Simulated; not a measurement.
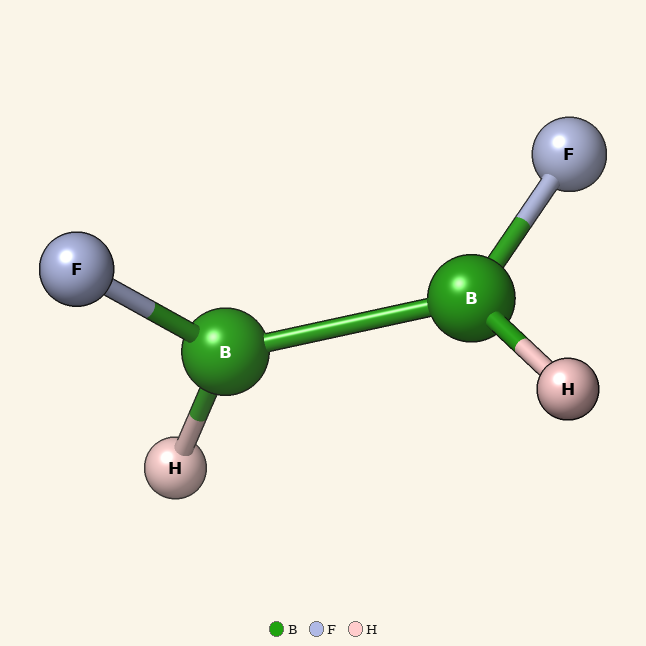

The geometry was computed by an optimisation with PBE0-D4/def2-TZVP. No frequency run is at hand to confirm it as a minimum. Properties computed with RKS PBE0-D4/def2-TZVP.

What does the calculation give?

The species is B2F2H2.
- dipole moment: 0.81 D

The PBE0-D4/def2-TZVP run behind this (6 atoms in its input) took 12 s of wall time on 2 threads of Arm Neoverse V2. The host was shared with other jobs. The program was a development build.
